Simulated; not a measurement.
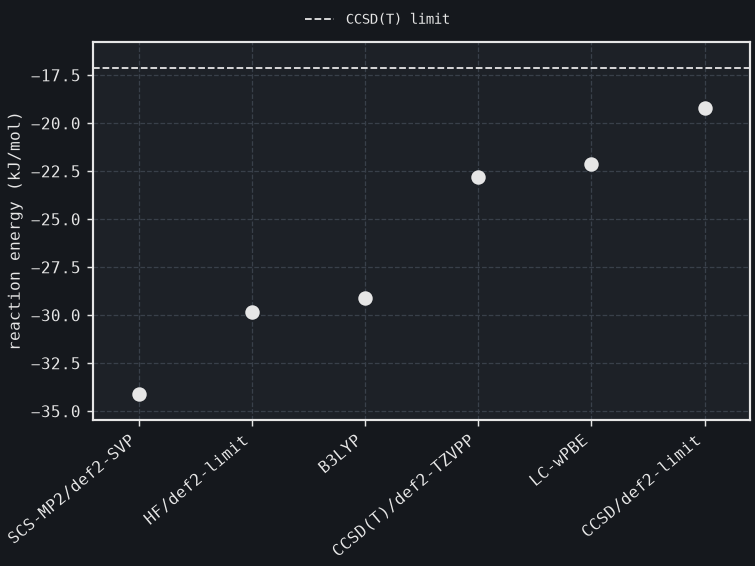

Electronic reaction energy of AlH₃SeO₂ ([OH][Al]([OH])[SeH]) + H₂O (O) → AlH₃O₃ ([OH][Al]([OH])[OH]) + H₂Se ([SeH2]) (SMILES in brackets) at several levels (functionals in def2-TZVPP unless a basis is named), isolated molecules at PBE0-D4 triple-zeta geometries, minima by their frequencies, no zero-point or thermal terms. The line is frozen-core CCSD(T) at the basis limit (MP2 extrapolated from triple and quadruple zeta, plus CCSD(T) less MP2 in a smaller set). The distance of SCS-MP2/def2-SVP and CCSD(T)/def2-TZVPP to the limit includes basis error. The limit lies 5.7 kJ/mol from CCSD(T)/def2-TZVPP, so the line itself is uncertain by a part of that.

Question: What do zero-point energy and temperature add?

Answer: Zero-point change −5.3 kJ/mol; at 298.15 K and 1 bar the CCSD(T) limit plus thermal terms gives an enthalpy of reaction of −24.9 and a free energy of −20.6 kJ/mol (harmonic PBE0-D4 modes, ideal gas).

Question: Give the values.

Answer:
| level | kJ/mol | less CCSD(T) limit |
| --- | --- | --- |
| SCS-MP2/def2-SVP | −34.1 | −17.0 |
| HF/def2-limit | −29.8 | −12.7 |
| B3LYP | −29.1 | −12.0 |
| CCSD(T)/def2-TZVPP | −22.8 | −5.7 |
| LC-wPBE | −22.1 | −5.0 |
| CCSD/def2-limit | −19.2 | −2.1 |
| CCSD(T) limit | −17.1 | 0.0 |

Caveats: no scalar relativity up to krypton; outer-core shells are correlated without core-valence functions, which makes the correlated values less sure.
